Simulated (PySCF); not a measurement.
**Excited-state calculation, with input and output: B2PNH8**

- system: B2PNH8, SMILES [BH2-]1[NH2+][BH2-][PH2+]1
- method: TDDFT (BLYP)/cc-pVDZ, RKS (PySCF 2.14.0)

The geometry comes from this level: GFN2-xTB.

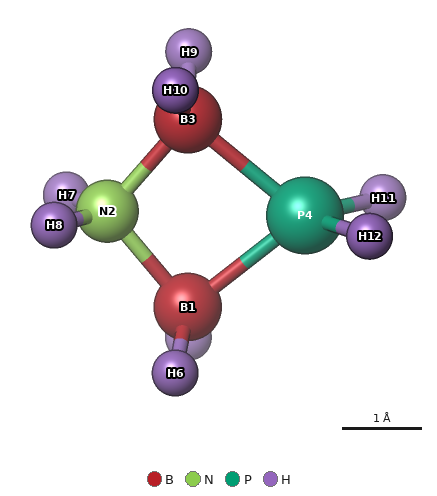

The structure as given in the input (ball-and-stick view, seen at a tilt; atoms are numbered from 1 in the order of the input).

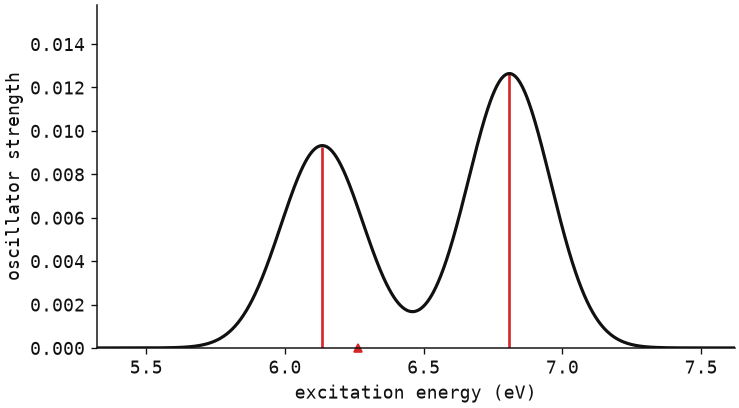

Computed excitations as sticks (degenerate states added up, dark ones marked on the axis), with a Gaussian envelope of 0.35 eV full width at half maximum, scaled to the tallest. Of the 3 states the lowest lies at 6.13 eV (f = 0.009); the strongest line is at 6.81 eV, or 182 nm (f = 0.013).

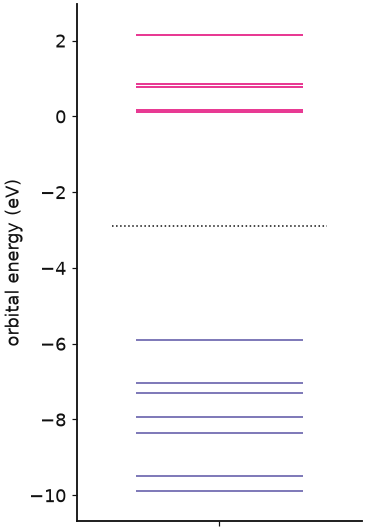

Orbital energies near the frontier; the dotted line parts filled from empty levels, and levels within 0.02 eV of each other stand side by side. Highest filled −5.90 eV, lowest empty 0.12 eV, 6.02 eV apart.

The input and output of the run follow.

Input file (input.py):
```python
from pyscf import gto, dft, tdscf

system = gto.Mole()
system.atom = 'mol.xyz'
system.basis = 'cc-pvdz'
system.max_memory = 1860
system.verbose = 3
system.build()

ks = dft.RKS(system, xc='blyp')
ks.grids.level = 6
ks.conv_tol = 1e-10
ks.kernel()
if not ks.converged:
    ks = ks.newton().run(ks.mo_coeff, ks.mo_occ)

etot = ks.e_tot
print('E = %.10f Eh' % etot)

td = tdscf.TDDFT(ks)
td.nstates = 3
td.kernel()
td.analyze()
roots = td.e * 27.211386
osc = td.oscillator_strength()
print('state   eV      nm      f')
for i, (w, f) in enumerate(zip(roots, osc), 1):
    print('%3d %9.4f %8.1f %9.5f' % (i, w, 1239.842 / w, f))
```

File mol.xyz:
```
12
B2H8NP
B     -0.901110    -0.073330     0.852710
N      0.688170    -0.325420     0.897950
B      1.067800    -0.013720    -0.635460
P     -0.792460     0.384320    -1.033510
H     -1.219930     0.843440     1.534890
H     -1.507900    -1.074570     1.045970
H      1.159440     0.294240     1.546240
H      0.923580    -1.272130     1.171610
H      1.775480     0.933840    -0.729000
H      1.457050    -0.984890    -1.195250
H     -1.165730     1.640260    -1.477520
H     -1.484410    -0.352040    -1.978640
```

Launched with:
```bash
OMP_NUM_THREADS=1 python input.py
```

The program's output:
```
converged SCF energy = -450.555177169532
E = -450.5551771695 Eh
Excitation energies (eV)
[6.13336177 6.26483977 6.8086976 ]

** Singlet excitation energies and oscillator strengths **
state   eV      nm      f
  1    6.1334    202.1   0.00926
  2    6.2648    197.9   0.00009
  3    6.8087    182.1   0.01264
```

Key numbers:

- outcome: converged
- total energy: −450.555177 hartree
- basis functions: 100
- HOMO: −5.90 eV
- LUMO: 0.12 eV
- dipole moment: 0.58 D
- lowest excitation: 6.13 eV
- hardware: 1 thread of Arm Neoverse V2, 24 GiB of memory available, shared host
- wall time: 4.4 min
- peak memory: 1 GiB
